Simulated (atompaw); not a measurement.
**Pseudopotential generation for Hf**

System: hafnium (Hf, Z = 72), core [Xe] 4f14, reference valence 5d2 6s1 6p0 (an ion of charge +1), valence charge 4.
Method: PAW (atompaw) potential, LDA (PW92), scalar-relativistic, made with atompaw 4.2.0.5.

**Input**
```
Hf 72
LDA-PW scalarrelativistic loggrid 2001 logderivrange -3 5 201
6 6 5 4 0 0
6 0 1
6 1 0
5 2 2
0 0 0
c
c
c
c
c
v
c
c
c
c
v
c
c
v
c
2
3.00 2.80 2.05 2.00
y
-0.4
n
y
4.25
n
y
1.25
n
custom rrkj gramschmidtortho sinc
3 -0.5 troulliermartins
2.35
3.00
3.00
3.00
3.00
2.35
```

The lines that ask for output files, and the closing END, are left off the end of the input.

Hardware: 1 CPU thread, shared host.

Command:
```bash
atompaw < Hf.input > Hf.log
```

**Log**
```
 Completed calculations for Hf (AE)

 Exchange-correlation type: LDA, Perdew-Wang correlation

 Radial integration grid is logarithmic
 r0 =   9.4764859E-05 h =   6.8230699E-03   n =      2001 rmax =   8.0000000E+01

 Scalar relativistic calculation

 AEatom converged in  42 iterations
   nz     =  72.00
   delta  =       1.521241188292E-15

 All Electron Orbital energies:
  n  l      occupancy      energy
  1  0      2.0000000E+00 -4.7949981E+03
  2  0      2.0000000E+00 -8.2054737E+02
  3  0      2.0000000E+00 -1.8732219E+02
  4  0      2.0000000E+00 -3.8102446E+01
  5  0      2.0000000E+00 -5.4538935E+00
  6  0      1.0000000E+00 -8.2715764E-01
  2  1      6.0000000E+00 -7.2082478E+02
  3  1      6.0000000E+00 -1.5753562E+02
  4  1      6.0000000E+00 -2.8325830E+01
  5  1      6.0000000E+00 -3.1415999E+00
  6  1      0.0000000E+00 -4.7901685E-01
  3  2      1.0000000E+01 -1.2222098E+02
  4  2      1.0000000E+01 -1.5692073E+01
  5  2      2.0000000E+00 -6.9686416E-01
  4  3      1.4000000E+01 -1.7688634E+00

 Total energy
   Total                    :   -30137.79899994188963

 ---
 Completed calculations for Hf (SC)

 Exchange-correlation type: LDA, Perdew-Wang correlation

 Radial integration grid is logarithmic
 r0 =   9.4764859E-05 h =   6.8230699E-03   n =      2001 rmax =   8.0000000E+01

 Scalar relativistic calculation

 SCatom converged in   3 iterations
   nz     =  72.00
   delta  =       4.817190899952E-17

 Valence Electron Orbital energies:
  n  l      occupancy      energy
   6  0      1.0000000E+00 -8.2715764E-01
   6  1      0.0000000E+00 -4.7901684E-01
   5  2      2.0000000E+00 -6.9686416E-01

 Total energy
   Total                    :   -30137.79899994281004
   Valence                  :     -599.26166616212447

 PAW parameters:
       lmax =            2
         rc =    3.0044654809515108
        irc =         1520
   rc_shape =    2.8062996073367499
    rc_vloc =    2.0503142737499269
    rc_core =    2.0087706544523072
   Vloc: Norm-conserving Troullier-Martins with l= 3;e=  -5.0000E-01
   Projector type: RRKJ pseudization + Gram-Schmidt ortho.
   Sinc^2 compensation charge shape zeroed at   2.8063E+00

 Number of basis functions     6
 No.   n  nodes  l      Energy         Cp coeff         Occ
  1    6    5    0   -0.8271576E+00  0.1000000E+01  0.1000000E+01
  2  999    6    0   -0.4000000E+00  0.8915693E+00  0.0000000E+00
  3    6    4    1   -0.4790168E+00  0.1000000E+01  0.0000000E+00
  4  999    5    1    0.4250000E+01  0.7087326E+00  0.0000000E+00
  5    5    2    2   -0.6968642E+00  0.1000000E+01  0.2000000E+01
  6  999    3    2    0.1250000E+01  0.1002911E+01  0.0000000E+00

 Eigenvalues of overlap operator (in the basis of projectors):
    1       -1.89587038E+02
    2       -1.60694277E+00
    3        7.89872946E+00
    4        2.45934849E+01
    5        5.64240862E+01
    6        6.14274258E+02

The overlap operator has at least one negative eigenvalue!
It might be not positive definite...
Program is stopping.
This probably means that your projectors are too similar
or that your PAW basis is incomplete.
Advice: try to change your input parameters (f.i. : reference energies).
```

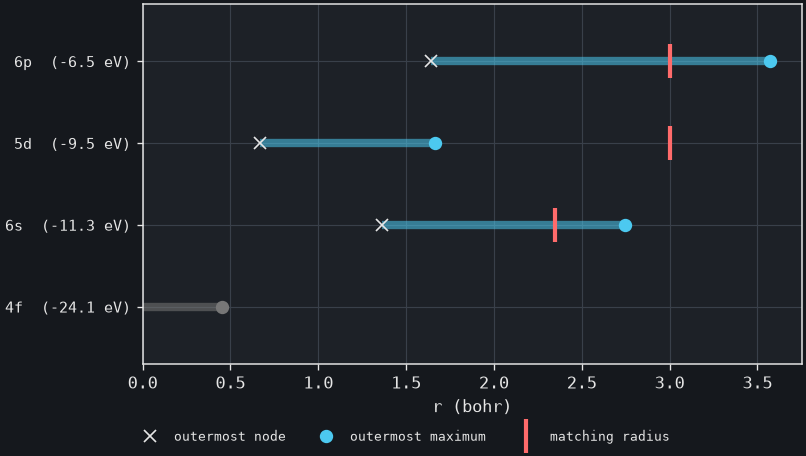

Fig. 1: Outer shells of the all-electron reference atom: each bar runs from the outermost node (or the nucleus) to the outermost maximum of u(r); the tick is the radius chosen for the pseudo-wave. Shells without a tick have no pseudo-wave of their own. Levels, nodes and maxima are from ld1.x, scalar-relativistic.

- Radii against the shells: 6s: 2.35 bohr, between node and maximum; 5d: 3.00 bohr, outside the maximum; 6p: 3.00 bohr, between node and maximum.

**Outcome**

- outcome: ended with an error
- wall time: 19 s

**What went wrong**

The generator stopped with the message “atompaw: The overlap operator has at least one negative eigenvalue!”. In words: the overlap operator built from these waves and projectors is not positive definite.
